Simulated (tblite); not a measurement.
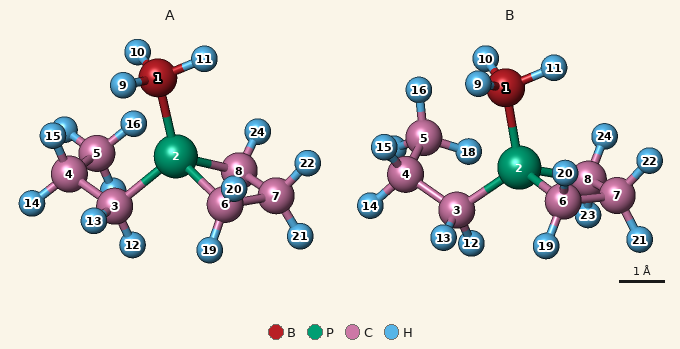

Two geometries of C6H16BP, drawn at one scale. One is the start of a relaxation, the other its converged end. A ball-and-stick model, seen at a tilt.

Computed with GFN2-xTB geometry optimisation, gas phase (tblite). 

> Which geometry has the lower energy?

Structure A is the relaxed one. Over 121 geometry steps the energy falls by 88.3 kJ/mol. The largest move after the best rigid fit is that of an H atom, 1.46 Å. By element the largest moves are H 1.46 Å, C 0.50 Å, B 0.46 Å, P 0.33 Å. Some distances before and after: C–P 1.807 → 1.865 Å, C–P 1.798 → 1.850 Å, C–C 1.501 → 1.541 Å, B–P 1.882 → 1.920 Å. Bond angles that change, for instance: C–P–C 115.6° → 103.9°, B–P–C 108.2° → 119.2°, P–B–H 115.5° → 106.2°. Groups turn about C–C by about 50°, C–P by about 25°. Cost: 1.1 s on 1 thread of Arm Neoverse V1, on a shared host.
